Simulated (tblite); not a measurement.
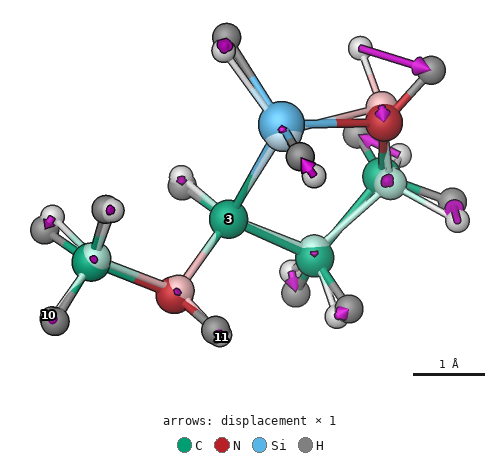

This is a relaxation of C₄H₁₂N₂Si. The starting structure is drawn faded, the final one solid; purple arrows show the displacements, at their true length. The two geometries are superimposed by the best rigid fit.

The picture is a ball-and-stick view, seen at a tilt.

Computed with GFN2-xTB geometry optimisation, gas phase in tblite 0.8.0. 

### Which element moves most?

Hydrogen: up to 1.29 Å, against 0.27 Å for nitrogen.

### What did the optimiser do to the structure, and how much energy did it gain?

The atom that moves furthest after the best rigid fit is an H atom (1.29 Å). Largest moves by element: H 1.29 Å, N 0.27 Å, C 0.25 Å, Si 0.11 Å. Near-neighbour distances that change, for instance: N–Si 1.817 → 1.714 Å, C–C 1.453 → 1.524 Å, C–H 1.139 → 1.090 Å, C–C 1.485 → 1.531 Å. Among the angles between lasting bonds that change: Si–N–H 104.2° → 125.2°, C–C–N 114.9° → 106.2°, C–N–Si 107.0° → 114.7°. Among other motions, torsion angles change about C–C by about 30°. Over 75 geometry steps the energy falls by 22.9 kcal/mol. Cost: 0.95 s on 1 thread of Arm Neoverse N1, on a shared host.
